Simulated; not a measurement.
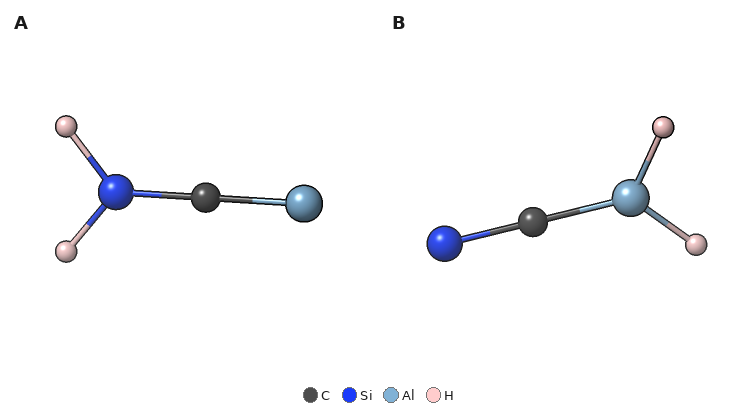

2 stationary structures of one formula. Charge −1, singlet. Geometries: PBE-D4/def2-SVPD. Electronic energies: PBE-D4/def2-SVPD, without zero-point energy. No frequency run is at hand to confirm each as a minimum.

Rank them by energy, lowest first.

Answer. B is lowest; A lies 17.0 kcal/mol above it.

Of two timed runs behind this (inputs of 5 atoms), the shorter took 5.5 s of wall time and the longer 7.5 s, on 2 threads of Arm Neoverse V1. The hosts were shared with other jobs. The program was a development build.
